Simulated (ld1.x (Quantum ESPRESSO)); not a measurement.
Run report: N, pseudopotential generation

Nitrogen (N, Z = 7), core [He], reference valence 2s2 2p1 (an ion of charge +2), valence charge 5. Computed at this level: ultrasoft potential, PBE, scalar-relativistic, made with ld1.x (Quantum ESPRESSO) 7.5.

Input file:
```
 &input
   title='N', zed=7., rel=1, dft='PBE', iswitch=3,
   config='[He] 2s2 2p1',
   nld=2, rlderiv=2.45, eminld=-6.0, emaxld=5.0, deld=0.02
 /
 &inputp
   pseudotype=3, tm=.true., lloc=-2, rcloc=1.35,
   nlcc=.false.,
   which_augfun='PSQ', rmatch_augfun_nc=.true.,
   file_pseudopw='N.UPF', file_wfcaegen='ae.wfc', file_wfcncgen='nc.wfc', file_beta='beta', file_chi='chi', file_wfcusgen='us.wfc'
 /
4
2S  1  0   2.00   0.00  0.65  0.75  0.0
2S  1  0   0.00  -2.85  0.65  0.75  0.0
2P  2  1   1.00   0.00  1.80  2.25  0.0
2P  2  1   0.00  -2.60  1.80  2.25  0.0
 &test
   configts(1)='2s2 2p1'
 /
```

Input of the test run:
```
 &input
   title='N', zed=7., rel=1, dft='PBE', iswitch=2,
   config='[He] 2s2 2p1'
 /
 &test
   file_pseudo='N.UPF', nconf=8,
   configts(1)='2s2 2p1',
   configts(2)='2s2 2p3',
   configts(3)='2s2 2p2',
   configts(4)='2s2 2p0',
   configts(5)='2s0 2p5',
   configts(6)='2s1 2p4',
   configts(7)='2s1 2p0',
   configts(8)='2s2 2p2.5'
 /
```

Run as:
```bash
ld1.x < N.in > N.out
```

Log:
```
     Program LD1 v.7.5
     --------------------------- All-electron run ----------------------------

     N
     scalar relativistic calculation

     atomic number is  7.00
     dft =PBE   lsd =0 sic =0 latt =0  beta=0.20 tr2=1.0E-14
     Exchange-correlation= PBE
                           (   1   4   3   4   0   0   0)
     mesh =1085 r(mesh) =  99.89202 a.u. xmin = -7.00 dx = 0.01250
     1 Ry =  13.60569312 eV, c = 137.03599908

     n l     nl                  e(Ry)          e(Ha)          e(eV)
     1 0     1S 1( 2.00)       -31.1536       -15.5768      -423.8666
     2 0     2S 1( 2.00)        -3.6132        -1.8066       -49.1598
     2 1     2P 1( 1.00)        -2.7571        -1.3785       -37.5117

     final scf error:  2.6E-15 reached in  14 iterations

     Etot =    -105.786813 Ry,     -52.893406 Ha,   -1439.302912 eV

     Ekin =     105.673042 Ry,      52.836521 Ha,    1437.754981 eV
     Encl =    -236.716407 Ry,    -118.358204 Ha,   -3220.690797 eV
     Eh   =      36.682461 Ry,      18.341230 Ha,     499.090304 eV
     Exc  =     -11.425908 Ry,      -5.712954 Ha,    -155.457401 eV

     normalization and overlap integrals

     s(1S/1S) =  1.000000  <r> =   0.2294  <r2> =    0.0712  r(max) =   0.1483
     s(2S/2S) =  1.000000  <r> =   1.1711  <r2> =    1.6241  r(max) =   0.9551
     s(2P/2P) =  1.000000  <r> =   1.1381  <r2> =    1.6043  r(max) =   0.8642

     ------------------------ End of All-electron run ------------------------

     --------------------- Generating US pseudopotential ---------------------

      Generating local potential from pseudized AE potential:
      Matching radius rcloc =   1.3500
      Enforcing V''(0)=0 (lloc=-2)

      Local pseudo, rcloc= 1.355 Estimated cut-off energy=    15.95 Ry
      Wfc-us  2S rcutus= 0.744  Estimated cut-off energy=    74.97 Ry
      Wfc-us  2S rcutus= 0.744  Estimated cut-off energy=    75.93 Ry
      Wfc-us  2P rcutus= 2.235  Estimated cut-off energy=    16.90 Ry
      Wfc-us  2P rcutus= 2.235  Estimated cut-off energy=    20.16 Ry

     Q pseudized with Bessel functions
     Expected ecutrho=     405.4404 due to l1=  0   l2=  1

     ------------------- End of pseudopotential generation -------------------

     --------------------------- All-electron run ----------------------------

     N
     scalar relativistic calculation

     atomic number is  7.00
     dft =PBE   lsd =0 sic =0 latt =0  beta=0.20 tr2=1.0E-14
     Exchange-correlation= PBE
                           (   1   4   3   4   0   0   0)
     mesh =1085 r(mesh) =  99.89202 a.u. xmin = -7.00 dx = 0.01250
     1 Ry =  13.60569312 eV, c = 137.03599908

     n l     nl                  e(Ry)          e(Ha)          e(eV)
     1 0     1S 1( 2.00)       -31.1536       -15.5768      -423.8666
     2 0     2S 1( 2.00)        -3.6132        -1.8066       -49.1598
     2 1     2P 1( 1.00)        -2.7571        -1.3785       -37.5117

     final scf error:  2.6E-15 reached in  14 iterations

     Etot =    -105.786813 Ry,     -52.893406 Ha,   -1439.302912 eV

     Ekin =     105.673042 Ry,      52.836521 Ha,    1437.754981 eV
     Encl =    -236.716407 Ry,    -118.358204 Ha,   -3220.690797 eV
     Eh   =      36.682461 Ry,      18.341230 Ha,     499.090304 eV
     Exc  =     -11.425908 Ry,      -5.712954 Ha,    -155.457401 eV

     normalization and overlap integrals

     s(1S/1S) =  1.000000  <r> =   0.2294  <r2> =    0.0712  r(max) =   0.1483
     s(2S/2S) =  1.000000  <r> =   1.1711  <r2> =    1.6241  r(max) =   0.9551
     s(2P/2P) =  1.000000  <r> =   1.1381  <r2> =    1.6043  r(max) =   0.8642

     ------------------------ End of All-electron run ------------------------

     Computing logarithmic derivative in   2.45434
     Computing logarithmic derivative in   2.45434
     Computing the partial wave expansion
     R is outside the sphere for l=    0 j= 0.00
     R is outside the sphere for l=    0 j= 0.00
     R is outside the sphere for l=    1 j= 0.00
     R is outside the sphere for l=    1 j= 0.00

     ---------------------- Testing the pseudopotential ----------------------

     N
     scalar relativistic calculation

     atomic number is  7.00   valence charge is  5.00
     dft =PBE   lsd =0 sic =0 latt =0  beta=0.20 tr2=1.0E-14
     mesh =1085 r(mesh) =  99.89202 xmin = -7.00 dx = 0.01250

     n l     nl             e AE (Ry)        e PS (Ry)    De AE-PS (Ry)
     1 0     2S   1( 2.00)       -3.61318       -3.61319        0.00001
     2 1     2P   1( 1.00)       -2.75706       -2.75706       -0.00000

     eps = 7.9E-15  iter =  3

     Etot =    -105.786813 Ry,     -52.893406 Ha,   -1439.302912 eV
     Etotps =   -16.203747 Ry,      -8.101873 Ha,    -220.463204 eV

     Ekin =       4.502273 Ry,       2.251136 Ha,      61.256543 eV
     Encl =     -26.211912 Ry,     -13.105956 Ha,    -356.631231 eV
     Ehrt =       7.008437 Ry,       3.504219 Ha,      95.354647 eV
     Ecxc =      -2.737875 Ry,      -1.368937 Ha,     -37.250686 eV
     Epseu=       1.235330 Ry,       0.617665 Ha,      16.807523 eV

     ---------------------- End of pseudopotential test ----------------------
```

Output of the test run (extracts):
```
     ---------------------- Testing the pseudopotential ----------------------

     N
     scalar relativistic calculation

     atomic number is  7.00   valence charge is  5.00
     dft =PBE   lsd =0 sic =0 latt =0  beta=0.20 tr2=1.0E-14
     mesh =1085 r(mesh) =  99.89202 xmin = -7.00 dx = 0.01250

     n l     nl             e AE (Ry)        e PS (Ry)    De AE-PS (Ry)
     1 0     2S   1( 2.00)       -3.61318       -3.61319        0.00001
     2 1     2P   1( 1.00)       -2.75706       -2.75706       -0.00000

     eps = 7.9E-15  iter =  3

     Etot =    -105.786813 Ry,     -52.893407 Ha,   -1439.302915 eV
     Etotps =   -16.203747 Ry,      -8.101873 Ha,    -220.463204 eV

     Ekin =       4.502273 Ry,       2.251136 Ha,      61.256543 eV
     Encl =     -26.211912 Ry,     -13.105956 Ha,    -356.631231 eV
     Ehrt =       7.008437 Ry,       3.504219 Ha,      95.354647 eV
     Ecxc =      -2.737875 Ry,      -1.368937 Ha,     -37.250686 eV
     Epseu=       1.235330 Ry,       0.617665 Ha,      16.807523 eV

     ---------------------- End of pseudopotential test ----------------------

     ---------------------- Testing the pseudopotential ----------------------

     N
     scalar relativistic calculation

     atomic number is  7.00   valence charge is  5.00
     dft =PBE   lsd =0 sic =0 latt =0  beta=0.20 tr2=1.0E-14
     mesh =1085 r(mesh) =  99.89202 xmin = -7.00 dx = 0.01250

     n l     nl             e AE (Ry)        e PS (Ry)    De AE-PS (Ry)
     1 0     2S   1( 2.00)       -1.36581       -1.36281       -0.00301
     2 1     2P   1( 3.00)       -0.52111       -0.53173        0.01063  !

     eps = 9.7E-15  iter = 14

     Etot =    -108.906480 Ry,     -54.453240 Ha,   -1481.748142 eV
     Etotps =   -19.340786 Ry,      -9.670393 Ha,    -263.144796 eV
     dEtot_ae =      -3.119667 Ry
     dEtot_ps =      -3.137039 Ry,   Delta E=       0.017373 Ry

     Ekin =       5.563022 Ry,       2.781511 Ha,      75.688766 eV
     Encl =     -39.309149 Ry,     -19.654575 Ha,    -534.828222 eV
     Ehrt =      16.323734 Ry,       8.161867 Ha,     222.095710 eV
     Ecxc =      -4.446478 Ry,      -2.223239 Ha,     -60.497415 eV
     Epseu=       2.528086 Ry,       1.264043 Ha,      34.396364 eV

     ---------------------- End of pseudopotential test ----------------------

     ---------------------- Testing the pseudopotential ----------------------

     N
     scalar relativistic calculation

     atomic number is  7.00   valence charge is  5.00
     dft =PBE   lsd =0 sic =0 latt =0  beta=0.20 tr2=1.0E-14
     mesh =1085 r(mesh) =  99.89202 xmin = -7.00 dx = 0.01250

     n l     nl             e AE (Ry)        e PS (Ry)    De AE-PS (Ry)
     1 0     2S   1( 2.00)       -2.38592       -2.38548       -0.00045
     2 1     2P   1( 2.00)       -1.52057       -1.53065        0.01008  !

     eps = 5.2E-18  iter =  9

     Etot =    -107.907526 Ry,     -53.953763 Ha,   -1468.156687 eV
     Etotps =   -18.330729 Ry,      -9.165365 Ha,    -249.402274 eV
     dEtot_ae =      -2.120713 Ry
     dEtot_ps =      -2.126982 Ry,   Delta E=       0.006269 Ry

     Ekin =       5.129616 Ry,       2.564808 Ha,      69.791987 eV
     Encl =     -33.455311 Ry,     -16.727656 Ha,    -455.182701 eV
     Ehrt =      11.569252 Ry,       5.784626 Ha,     157.407695 eV
     Ecxc =      -3.676350 Ry,      -1.838175 Ha,     -50.019295 eV
     Epseu=       2.102064 Ry,       1.051032 Ha,      28.600040 eV

     ---------------------- End of pseudopotential test ----------------------

     ---------------------- Testing the pseudopotential ----------------------

     N
     scalar relativistic calculation

     atomic number is  7.00   valence charge is  5.00
     dft =PBE   lsd =0 sic =0 latt =0  beta=0.20 tr2=1.0E-14
     mesh =1085 r(mesh) =  99.89202 xmin = -7.00 dx = 0.01250

     n l     nl             e AE (Ry)        e PS (Ry)    De AE-PS (Ry)
     1 0     2S   1( 2.00)       -5.00709       -4.99711       -0.00998  !
     2 1     2P   1( 0.00)       -4.19522       -4.15116       -0.04406  !

     eps = 5.8E-15  iter = 13

     Etot =    -102.326325 Ry,     -51.163163 Ha,   -1392.220578 eV
     Etotps =   -12.760688 Ry,      -6.380344 Ha,    -173.618009 eV
     dEtot_ae =       3.460488 Ry
     dEtot_ps =       3.443058 Ry,   Delta E=       0.017430 Ry

     Ekin =       3.670377 Ry,       1.835188 Ha,      49.938021 eV
     Encl =     -17.897475 Ry,      -8.948737 Ha,    -243.507546 eV
     Ehrt =       3.252251 Ry,       1.626126 Ha,      44.249135 eV
     Ecxc =      -1.728132 Ry,      -0.864066 Ha,     -23.512434 eV
     Epseu=      -0.057710 Ry,      -0.028855 Ha,      -0.785184 eV

     ---------------------- End of pseudopotential test ----------------------

     ---------------------- Testing the pseudopotential ----------------------

     N
     scalar relativistic calculation

     atomic number is  7.00   valence charge is  5.00
     dft =PBE   lsd =0 sic =0 latt =0  beta=0.20 tr2=1.0E-14
     mesh =1085 r(mesh) =  99.89202 xmin = -7.00 dx = 0.01250

     n l     nl             e AE (Ry)        e PS (Ry)    De AE-PS (Ry)
     1 0     2S   1( 0.00)       -1.42868       -1.41718       -0.01150  !
     2 1     2P   1( 5.00)       -0.58014       -0.59108        0.01094  !

     eps = 4.2E-15  iter = 21

     Etot =    -107.213001 Ry,     -53.606501 Ha,   -1458.707190 eV
     Etotps =   -17.684011 Ry,      -8.842006 Ha,    -240.603229 eV
     dEtot_ae =      -1.426188 Ry
     dEtot_ps =      -1.480265 Ry,   Delta E=       0.054077 Ry

     Ekin =       5.044688 Ry,       2.522344 Ha,      68.636472 eV
     Encl =     -38.924568 Ry,     -19.462284 Ha,    -529.595732 eV
     Ehrt =      16.008642 Ry,       8.004321 Ha,     217.808675 eV
     Ecxc =      -4.349363 Ry,      -2.174681 Ha,     -59.176097 eV
     Epseu=       4.536590 Ry,       2.268295 Ha,      61.723452 eV

     ---------------------- End of pseudopotential test ----------------------

     ---------------------- Testing the pseudopotential ----------------------

     N
     scalar relativistic calculation

     atomic number is  7.00   valence charge is  5.00
     dft =PBE   lsd =0 sic =0 latt =0  beta=0.20 tr2=1.0E-14
     mesh =1085 r(mesh) =  99.89202 xmin = -7.00 dx = 0.01250

     n l     nl             e AE (Ry)        e PS (Ry)    De AE-PS (Ry)
     1 0     2S   1( 1.00)       -1.39869       -1.39148       -0.00721  !
     2 1     2P   1( 4.00)       -0.55190       -0.56318        0.01127  !

     eps = 2.2E-15  iter = 20

     Etot =    -108.060693 Ry,     -54.030347 Ha,   -1470.240630 eV
     Etotps =   -18.511089 Ry,      -9.255544 Ha,    -251.856193 eV
     dEtot_ae =      -2.273880 Ry
     dEtot_ps =      -2.307342 Ry,   Delta E=       0.033462 Ry

     Ekin =       5.304793 Ry,       2.652397 Ha,      72.175388 eV
     Encl =     -39.109343 Ry,     -19.554671 Ha,    -532.109716 eV
     Ehrt =      16.158108 Ry,       8.079054 Ha,     219.842257 eV
     Ecxc =      -4.392418 Ry,      -2.196209 Ha,     -59.761887 eV
     Epseu=       3.527771 Ry,       1.763885 Ha,      47.997765 eV

     ---------------------- End of pseudopotential test ----------------------

     ---------------------- Testing the pseudopotential ----------------------

     N
     scalar relativistic calculation

     atomic number is  7.00   valence charge is  5.00
     dft =PBE   lsd =0 sic =0 latt =0  beta=0.20 tr2=1.0E-14
     mesh =1085 r(mesh) =  99.89202 xmin = -7.00 dx = 0.01250

     n l     nl             e AE (Ry)        e PS (Ry)    De AE-PS (Ry)
     1 0     2S   1( 1.00)       -6.43650       -6.41275       -0.02375  !
     2 1     2P   1( 0.00)       -5.70130       -5.61239       -0.08890  !

     eps = 4.7E-15  iter = 14

     Etot =     -96.606746 Ry,     -48.303373 Ha,   -1314.401743 eV
     Etotps =    -7.056430 Ry,      -3.528215 Ha,     -96.007626 eV
     dEtot_ae =       9.180067 Ry
     dEtot_ps =       9.147316 Ry,   Delta E=       0.032751 Ry

     Ekin =       2.013140 Ry,       1.006570 Ha,      27.390167 eV
     Encl =      -9.172148 Ry,      -4.586074 Ha,    -124.793430 eV
     Ehrt =       0.848745 Ry,       0.424373 Ha,      11.547769 eV
     Ecxc =      -0.743556 Ry,      -0.371778 Ha,     -10.116589 eV
     Epseu=      -0.002612 Ry,      -0.001306 Ha,      -0.035543 eV

     ---------------------- End of pseudopotential test ----------------------

     ---------------------- Testing the pseudopotential ----------------------

     N
     scalar relativistic calculation

     atomic number is  7.00   valence charge is  5.00
     dft =PBE   lsd =0 sic =0 latt =0  beta=0.20 tr2=1.0E-14
     mesh =1085 r(mesh) =  99.89202 xmin = -7.00 dx = 0.01250

     n l     nl             e AE (Ry)        e PS (Ry)    De AE-PS (Ry)
     1 0     2S   1( 2.00)       -1.84634       -1.84515       -0.00119
     2 1     2P   1( 2.50)       -0.98810       -0.99952        0.01141  !

     eps = 7.2E-15  iter = 10

     Etot =    -108.532115 Ry,     -54.266058 Ha,   -1476.654655 eV
     Etotps =   -18.960794 Ry,      -9.480397 Ha,    -257.974741 eV
     dEtot_ae =      -2.745302 Ry
     dEtot_ps =      -2.757047 Ry,   Delta E=       0.011745 Ry

     Ekin =       5.372800 Ry,       2.686400 Ha,      73.100670 eV
     Encl =     -36.578857 Ry,     -18.289429 Ha,    -497.680709 eV
     Ehrt =      13.966919 Ry,       6.983460 Ha,     190.029614 eV
     Ecxc =      -4.088004 Ry,      -2.044002 Ha,     -55.620131 eV
     Epseu=       2.366349 Ry,       1.183174 Ha,      32.195815 eV

     ---------------------- End of pseudopotential test ----------------------
```

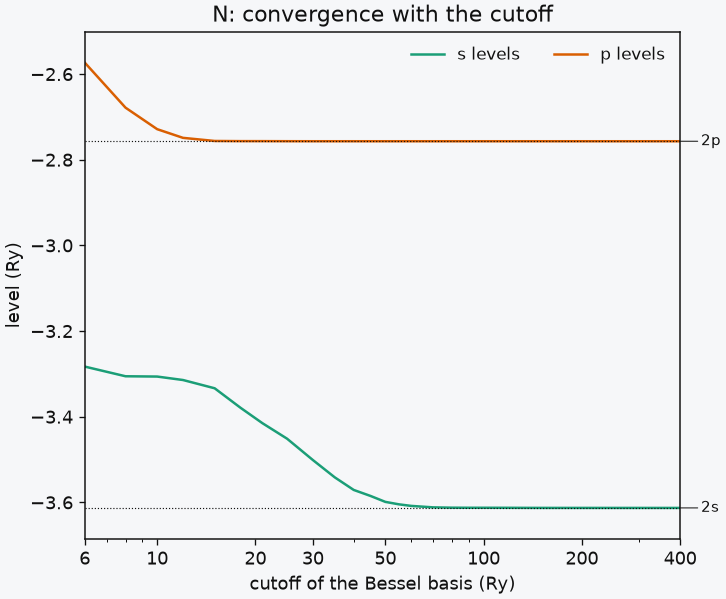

Figure 1. The pseudo-atom Hamiltonian at the reference potential is diagonalised in spherical Bessel functions (20 bohr box) up to the cutoff. Curves: the lowest levels of each channel that holds a bound state. Dotted lines: the all-electron valence levels.

- Ghost states: no ghost state below the valence levels in the s, p, d, f channels. The curves of the valence states settle on the dotted lines.
- All-electron valence levels: 2s: -3.6 Ry; 2p: -2.76 Ry.

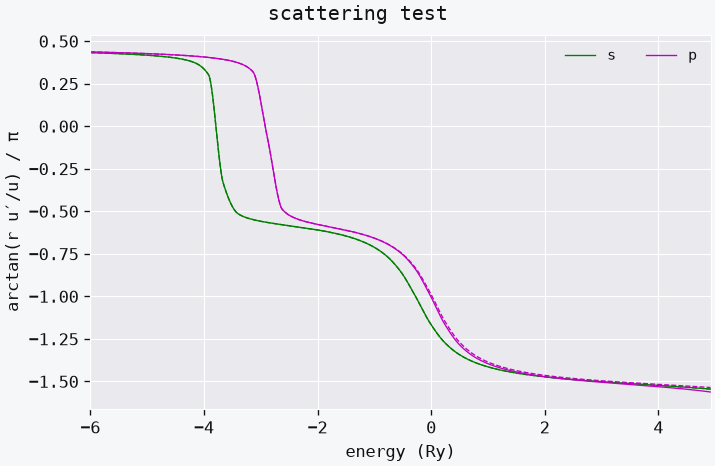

Figure 2. Unwrapped phase arctan(r u′/u) in units of π against energy, all-electron (solid) and pseudo (dashed); the pseudo phase is matched to the all-electron one at the reference energy. Here u = r R(r).

- Poles, where the radial function vanishes at the test radius: s: all-electron at -3.5 and 2.9 Ry, pseudo at -3.5 and 2.9 Ry; p: all-electron at -2.6 and 2.8 Ry, pseudo at -2.6 and 3.2 Ry.
- Range over which the phases agree within 0.05 rad: s: over the whole range drawn; p: up to about -0.0 Ry.
- Ghost states: the plot shows none: the two phases stay within 0.09 rad of each other in all channels drawn. The separate test gives: no ghost state below the valence levels in the s, p, d, f channels.

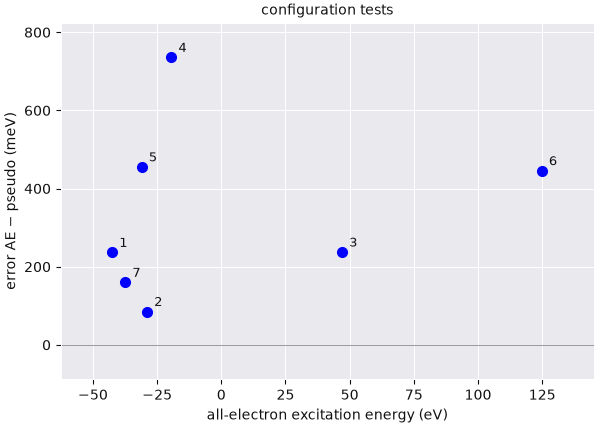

Figure 3. Errors, all-electron minus pseudo, of the energies of valence configurations relative to the unpolarised reference 2s2 2p1. Points: 1 = 2s2 2p3; 2 = 2s2 2p2; 3 = 2s2 2p0; 4 = 2s0 2p5; 5 = 2s1 2p4; 6 = 2s1 2p0; 7 = 2s2 2p2.5.

- Worst configuration: 2s0 2p5 (neutral): the error is +736 meV on an all-electron energy of -19.40 eV relative to the reference, or 3.8 %.
- Errors in meV: 2s2 2p3: +236; 2s2 2p2: +85; 2s2 2p0: +237; 2s0 2p5: +736; 2s1 2p4: +455; 2s1 2p0: +446; 2s2 2p2.5: +160.

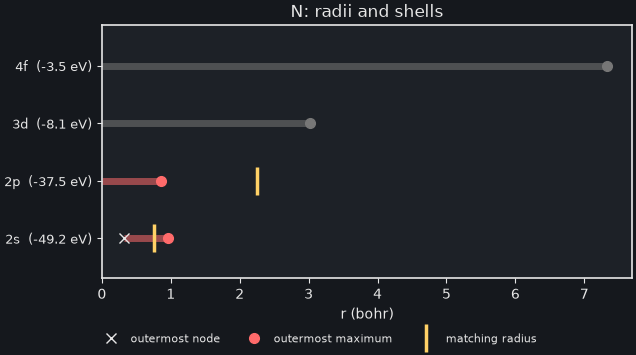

Figure 4. Outer shells of the all-electron reference atom: each bar runs from the outermost node (or the nucleus) to the outermost maximum of u(r); the tick is the radius chosen for the pseudo-wave. Shells without a tick have no pseudo-wave of their own. Levels, nodes and maxima are from ld1.x, scalar-relativistic.

- Radii against the shells: 2s: 0.75 bohr, between node and maximum; 2p: 2.25 bohr, outside the maximum.

Results in brief:

- outcome: generated
- cutoffs needed: 60 Ry and 90 Ry (the cutoffs, on a coarse ladder, from which the occupation-weighted sum of valence levels, in a spherical-Bessel basis at the reference potential, stays within 10 and 1 mRy of its value at 400 Ry); ghost states and empty shells don't enter this sum
- ghost test: no ghost state below the valence levels in the s, p, d, f channels (spherical-Bessel basis up to 400 Ry, 20 bohr box)
- largest excitation error: +736 meV (all-electron minus pseudo) for 2s0 2p5, out of 7 test configurations
- lowest eigenvalue of the overlap operator S in a Bessel basis (separate test): 0.43 (s channel)
- density cutoff estimated by the generator: 405 Ry
- range over which the phases arctan(r u′/u) at the test radius agree within 0.05 rad (a looser test near the poles than one of phase shifts): s: over the whole range computed; p: up to about -0.0 Ry
- hardware: 1 CPU thread, shared host
- wall time: 0.72 s

Remarks:

An excitation error of 736 meV in its own tests makes this a poorly transferable potential.
